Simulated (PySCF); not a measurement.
## Run report: C$_{3}$H$_{8}$BN, saddle-point search

The run: saddle-point search of C$_{3}$H$_{8}$BN, SMILES C=CBNC. Method and program: PBE0-D3(BJ)/def2-SVP saddle search from the GFN2-xTB point and Hessian, gas phase (PySCF 2.14.0).

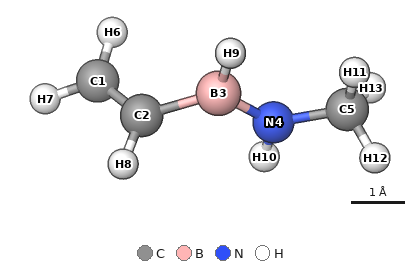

Figure 1. The structure as given in the input (ball-and-stick view, seen at a tilt; atoms are numbered from 1 in the order of the input).

## Input
```
{"job": {"xc": "PBE0", "basis": "def2-SVP", "kind": "refine"}, "charge": 0, "multiplicity": 1}
C     -2.428716     0.419401    -0.749800
C     -1.453066     0.816373     0.051940
B      0.085863     0.603508    -0.177139
N      0.723645    -0.444079     0.454223
C      2.121858    -0.800124     0.386696
H     -2.223775    -0.111528    -1.666677
H     -3.473316     0.598342    -0.540686
H     -1.738850     1.346409     0.957833
H      0.715424     1.327012    -0.855332
H      0.199123    -1.081540     1.037742
H      2.642769    -0.089712    -0.251265
H      2.578504    -0.779865     1.380777
H      2.250537    -1.804197    -0.028311
```

The first line tells a small driver script what to run in PySCF; the rest is the geometry in Å.

Machine: 1 CPU thread, shared host.

Command:
```bash
OMP_NUM_THREADS=1 python <driver script> task.json out
```

## Log
```
step      E/eV     max force
  0     -5397.57127   1.0249
  1     -5397.62706   0.0906
  2     -5397.62718   0.0303
  3     -5397.62716   0.0200
  4     -5397.62712   0.0071
```

## Trajectory as extended XYZ (Å, eV, eV/Å), 5 frames, from step=0 to step=4
```
13
Properties=species:S:1:pos:R:3:forces:R:3 step=0 energy=-5397.57127
C    -2.4287    0.4194   -0.7498   -0.2030  -0.1160  -0.1780
C    -1.4531    0.8164    0.0519    0.6820   0.1460   0.1850
B     0.0859    0.6035   -0.1771   -0.8830  -0.3340   0.3990
N     0.7236   -0.4441    0.4542    0.5790  -0.3870   0.1400
C     2.1219   -0.8001    0.3867   -0.4800   0.1100   0.0450
H    -2.2238   -0.1115   -1.6667    0.1200  -0.2980  -0.5590
H    -3.4733    0.5983   -0.5407   -0.5330   0.1050   0.1650
H    -1.7388    1.3464    0.9578   -0.1590   0.2610   0.3890
H     0.7154    1.3270   -0.8553    0.5920   0.5800  -0.5560
H     0.1991   -1.0815    1.0377   -0.2820  -0.0070   0.0580
H     2.6428   -0.0897   -0.2513    0.2230   0.2130  -0.2060
H     2.5785   -0.7799    1.3808    0.2160  -0.0070   0.2360
H     2.2505   -1.8042   -0.0283    0.1270  -0.2680  -0.1180
13
Properties=species:S:1:pos:R:3:forces:R:3 step=1 energy=-5397.62706
C    -2.4465    0.4514   -0.7757    0.0030  -0.0120  -0.0440
C    -1.4677    0.7992    0.0664   -0.0330   0.0150   0.0690
B     0.0657    0.5641   -0.1647    0.0470   0.0300  -0.0370
N     0.7376   -0.4651    0.4861   -0.0690  -0.0180   0.0450
C     2.1347   -0.7966    0.3918    0.0840  -0.0160   0.0300
H    -2.2374   -0.0386   -1.7338    0.0100   0.0040  -0.0010
H    -3.5026    0.6373   -0.5564   -0.0320   0.0040   0.0150
H    -1.7705    1.2930    1.0036    0.0010  -0.0100  -0.0150
H     0.7194    1.2801   -0.8965    0.0100   0.0030  -0.0210
H     0.2052   -1.0788    1.0952    0.0080   0.0030  -0.0070
H     2.6322   -0.0936   -0.2911   -0.0170  -0.0180   0.0160
H     2.6407   -0.7343    1.3726   -0.0190   0.0000  -0.0500
H     2.2893   -1.8180    0.0024    0.0080   0.0160   0.0000
13
Properties=species:S:1:pos:R:3:forces:R:3 step=2 energy=-5397.62718
C    -2.4429    0.4440   -0.7718   -0.0260  -0.0040  -0.0150
C    -1.4661    0.8070    0.0665    0.0090   0.0090   0.0170
B     0.0689    0.5721   -0.1679    0.0220   0.0130  -0.0110
N     0.7355   -0.4577    0.4890   -0.0160   0.0000   0.0020
C     2.1317   -0.7984    0.3920   -0.0040  -0.0120  -0.0060
H    -2.2290   -0.0529   -1.7251   -0.0020   0.0020  -0.0040
H    -3.5013    0.6223   -0.5514    0.0050  -0.0010  -0.0050
H    -1.7710    1.3074    0.9987    0.0020  -0.0040   0.0040
H     0.7246    1.2813   -0.9073   -0.0130  -0.0150   0.0120
H     0.1991   -1.0685    1.0973    0.0070   0.0030  -0.0010
H     2.6356   -0.0831   -0.2711    0.0030   0.0110  -0.0090
H     2.6327   -0.7637    1.3739    0.0120   0.0070   0.0170
H     2.2822   -1.8097   -0.0229   -0.0010  -0.0090  -0.0010
13
Properties=species:S:1:pos:R:3:forces:R:3 step=3 energy=-5397.62716
C    -2.4414    0.4416   -0.7707   -0.0110  -0.0020  -0.0060
C    -1.4664    0.8099    0.0677    0.0040   0.0010   0.0110
B     0.0696    0.5762   -0.1625    0.0050   0.0090  -0.0110
N     0.7337   -0.4614    0.4841   -0.0040  -0.0010   0.0030
C     2.1307   -0.8000    0.3897    0.0190   0.0020   0.0060
H    -2.2252   -0.0605   -1.7207    0.0000  -0.0010  -0.0060
H    -3.5002    0.6210   -0.5541    0.0010   0.0020  -0.0010
H    -1.7731    1.3158    0.9961    0.0000   0.0010   0.0050
H     0.7277    1.2930   -0.8907    0.0000   0.0000  -0.0020
H     0.1961   -1.0771    1.0858   -0.0020  -0.0070   0.0080
H     2.6321   -0.0912   -0.2834   -0.0060  -0.0070   0.0050
H     2.6341   -0.7509    1.3710   -0.0040   0.0000  -0.0120
H     2.2822   -1.8166   -0.0123    0.0010   0.0040   0.0010
13
Properties=species:S:1:pos:R:3:forces:R:3 step=4 energy=-5397.62712
C    -2.4416    0.4382   -0.7686    0.0000   0.0000   0.0000
C    -1.4658    0.8126    0.0666   -0.0030  -0.0030   0.0020
B     0.0704    0.5780   -0.1617    0.0050   0.0030  -0.0010
N     0.7328   -0.4630    0.4817   -0.0070   0.0000   0.0010
C     2.1304   -0.8004    0.3893    0.0050  -0.0040  -0.0020
H    -2.2264   -0.0718   -1.7147    0.0010  -0.0010  -0.0020
H    -3.5001    0.6212   -0.5539    0.0000   0.0010   0.0010
H    -1.7719    1.3270    0.9907    0.0000   0.0010   0.0010
H     0.7306    1.2987   -0.8841    0.0000   0.0000  -0.0010
H     0.1940   -1.0815    1.0797    0.0010   0.0000   0.0010
H     2.6324   -0.0889   -0.2801   -0.0010  -0.0010   0.0000
H     2.6316   -0.7547    1.3715    0.0000   0.0010  -0.0010
H     2.2835   -1.8153   -0.0163    0.0000   0.0040   0.0020
```

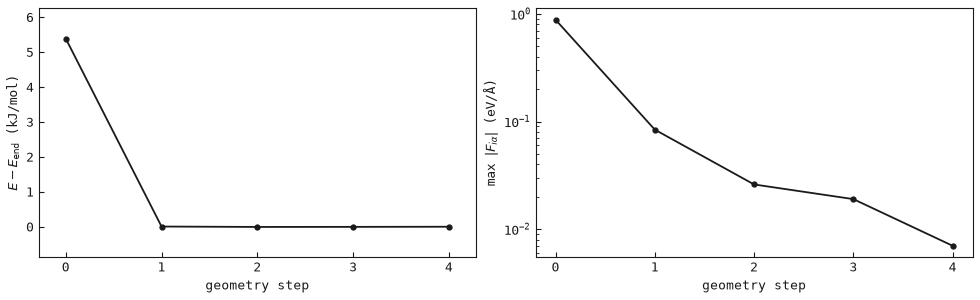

Figure 2. Progress of the saddle-point search, step by step (steps are counted from 0).

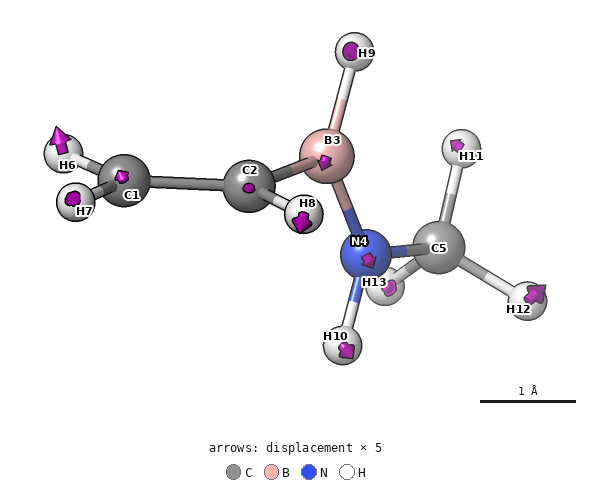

Figure 3. The starting structure with the displacements as pink arrows, magnified 5 times (ball-and-stick view, seen at a tilt). The two geometries are laid on each other by the best rigid fit. After 4 geometry steps the energy has fallen by 5.39 kJ/mol. Largest force component: 0.88 eV/Å at the start, 0.007 eV/Å at the end. The atom that moves furthest after the best rigid fit is H6 (0.062 Å). Largest moves by element: H 0.062 Å, N 0.035 Å, B 0.034 Å, C 0.030 Å. Among the contacts that change: B3–H9 1.175 → 1.215 Å, C1–H6 1.079 → 1.096 Å, C1–C2 1.324 → 1.338 Å, C2–H8 1.088 → 1.101 Å. Among the angles that change: C5–N4–H10 112.0° → 114.2°. (Atoms are counted from 1 in the order of the input.)

## Key numbers

```json
{"quantity": "outcome", "value": "converged"}
{"quantity": "total energy", "value": "−198.359140 hartree"}
{"quantity": "wall time", "value": "40 s"}
{"quantity": "peak memory", "value": "0.54 GiB"}
```

Hardware: one thread of Intel Xeon Platinum 8259CL. The machine was shared with other jobs.
